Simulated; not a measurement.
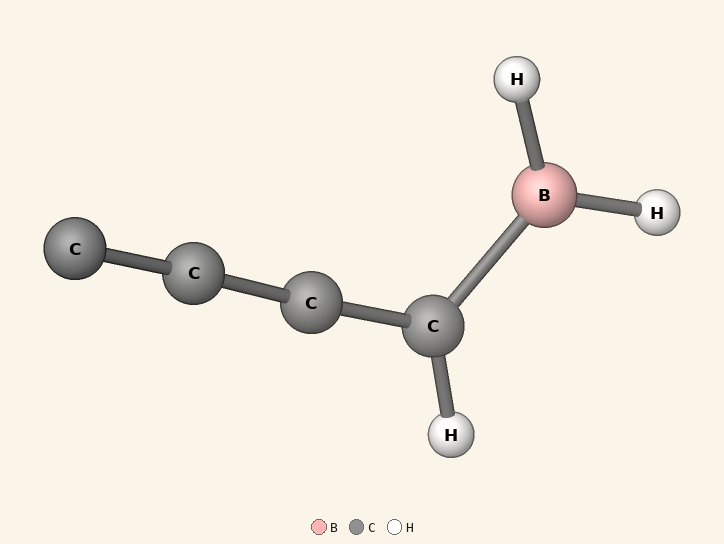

Figure made from data computed with an electronic-structure code.

Rendered structure (ball-and-stick style).

Describe the molecule.

Formula C₄H₃B. The point group is Cs. All atoms lie on one plane. Coordination: 1 B trigonal planar; 2 C linear; 1 C trigonal planar.

Timing: the PBE0-D4/def2-TZVP run behind this (8 atoms in its input) took 41 s (wall time) on 2 threads of Arm Neoverse V1. The host was shared with other jobs. The program was a development build.
